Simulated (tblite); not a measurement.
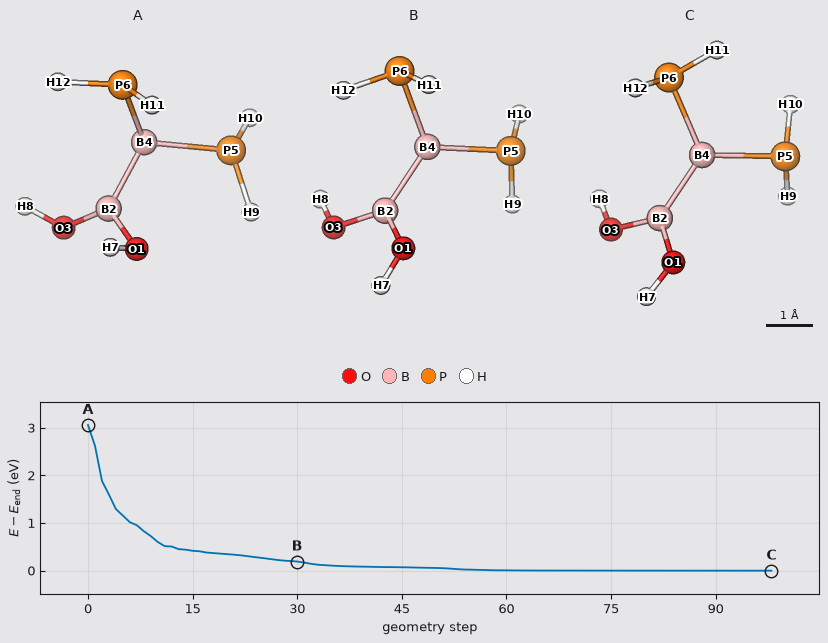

Frames of a relaxation of B₂P₂H₆O₂, marked on the history of the run. Style: ball-and-stick. Shown at a tilt.

Method: tblite, GFN2-xTB geometry optimisation, gas phase. 

Q: Describe the path.

A: The largest move after the best rigid fit is that of H11, 1.70 Å. Largest moves by element: H 1.70 Å, P 0.61 Å, B 0.59 Å, O 0.52 Å. Some distances before and after: O1–B2 1.474 → 1.355 Å, B4–P5 1.955 → 1.879 Å, P6–H11 1.454 → 1.385 Å, B2–O3 1.437 → 1.374 Å. Bond angles that change, for instance: H9–P5–H10 113.5° → 95.6°, H11–P6–H12 111.8° → 95.5°, B4–P5–H10 111.4° → 100.4°. Among other motions, groups turn about O1–B2 by about 80°, B2–O3 by about 70°. Over 98 geometry steps the energy falls by 3.059 eV. From step 0 to 30: H7 moves most (0.97 Å), energy −2.867 eV. From step 30 to 98: H11 moves most (1.12 Å), energy −0.192 eV.

| step | E − E(0), eV |
| --- | --- |
| 0 | 0.0000 |
| 1 | -0.4348 |
| 2 | -1.1730 |
| 3 | -1.4608 |
| 4 | -1.7650 |
| 5 | -1.9021 |
| 6 | -2.0410 |
| 7 | -2.1047 |
| 8 | -2.2294 |
| 9 | -2.3328 |
| 10 | -2.4558 |
| 15 | -2.6420 |
| 19 | -2.7015 |
| 24 | -2.7752 |
| 29 | -2.8563 |
| 33 | -2.9350 |
| 38 | -2.9706 |
| 42 | -2.9822 |
| 47 | -2.9936 |
| 52 | -3.0164 |
| 56 | -3.0422 |
| 61 | -3.0535 |
| 66 | -3.0565 |
| 70 | -3.0569 |
| 75 | -3.0577 |
| 79 | -3.0583 |
| 84 | -3.0587 |
| 89 | -3.0588 |
| 93 | -3.0589 |
| 98 | -3.0591 |

Cost: the GFN2-xTB geometry optimisation behind this (12 atoms in its input) took 2 s on one thread of Intel Xeon at 2.5 GHz, with a peak memory of 0.18 GiB. The host was shared with other jobs, which can slow a run.
